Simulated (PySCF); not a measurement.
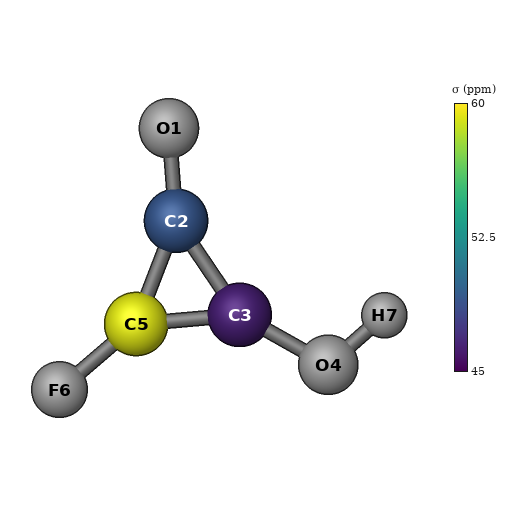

Atoms are coloured by their isotropic NMR shieldings (C only, the others grey). The geometry was computed by an optimisation with PBE0-D3(BJ)/def2-SVP. No frequency run is at hand to confirm it as a minimum. Level of theory: GIAO PBE0/pcSseg-1 NMR shielding, non-relativistic, gas phase (PySCF 2.14.0).

Give the isotropic NMR shieldings of the C atoms atom by atom.

```tsv
atom	σ (ppm)
C2	49.0
C3	46.4
C5	59.2
```

Time and hardware: the PBE0/pcSseg-1 NMR shielding run behind this (7 atoms in its input) took 5.5 s of wall time on one thread (processor not recorded).
